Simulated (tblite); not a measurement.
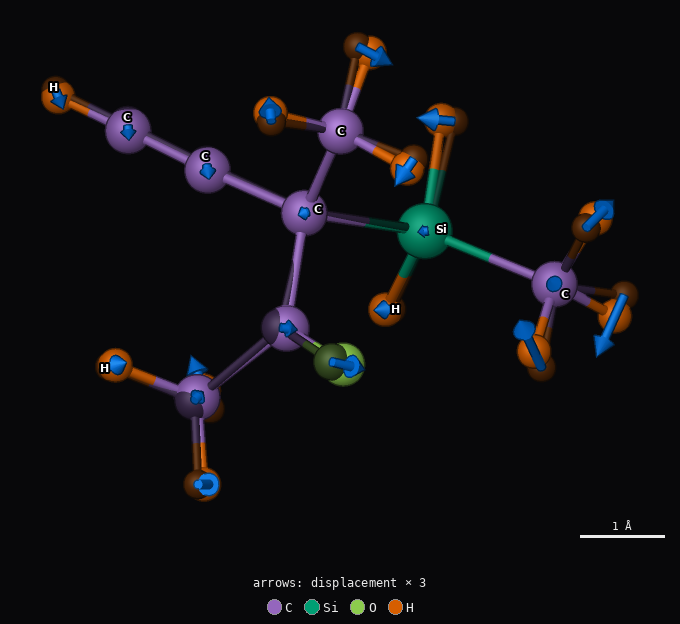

This is a relaxation of C₇H₁₂OSi. The starting structure is drawn faded, the final one solid; blue arrows show the displacements, magnified 3 times. The two geometries are superimposed by the best rigid fit.

The picture is a ball-and-stick view, seen face on.

Method: tblite 0.8.0, GFN2-xTB geometry optimisation, gas phase. 

**What happened in the run?**

The energy falls by 25.8 kJ/mol in 96 geometry steps. The largest move after the best rigid fit is that of an H atom, 0.36 Å. Largest moves by element: H 0.36 Å, O 0.19 Å, C 0.08 Å, Si 0.05 Å. Near-neighbour distances that change, for instance: C–C 1.504 → 1.442 Å, C–C 1.547 → 1.503 Å, C–Si 1.850 → 1.892 Å, C–O 1.243 → 1.211 Å. Bond angles that change, for instance: C–Si–H 109.7° → 105.6°, Si–C–C 108.4° → 104.6°, C–C–C 119.3° → 115.9°. The run took 1.3 s on 1 thread of Arm Neoverse N1, with other jobs on the host.
